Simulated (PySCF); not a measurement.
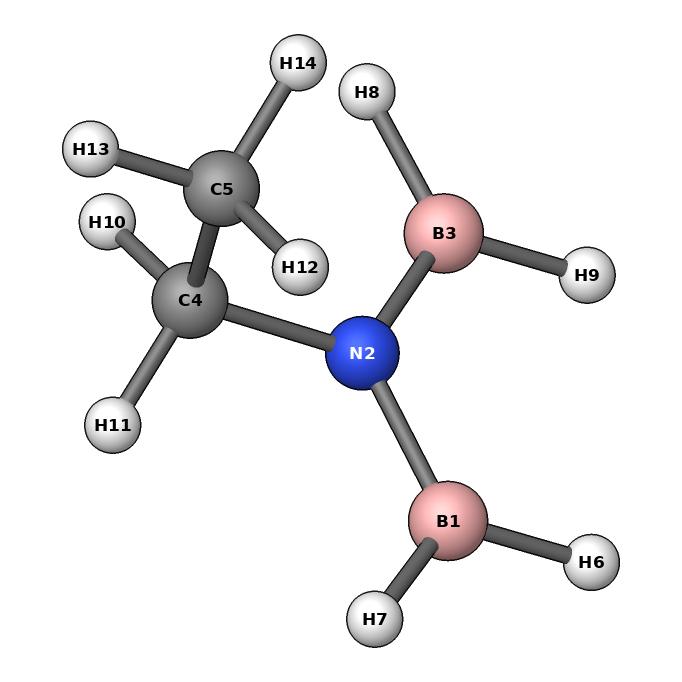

The questions are on isotropic NMR shieldings of the C atoms. The geometry was computed by an optimisation with PBE0-D3(BJ)/def2-SVP. No frequency run is at hand to confirm it as a minimum. Properties computed with GIAO PBE0/pcSseg-1 NMR shielding, non-relativistic, IEF-PCM acetone (PySCF 2.14.0).

Give the isotropic NMR shieldings of the C atoms atom by atom.

| atom | σ (ppm) |
| --- | --- |
| C4 | 129.0 |
| C5 | 161.4 |

Cost: the PBE0/pcSseg-1 NMR shielding run behind this (14 atoms in its input) took 10 s on one thread of Arm Neoverse V1, with a peak memory of 0.7 GiB. The host was shared, so the time is rough.
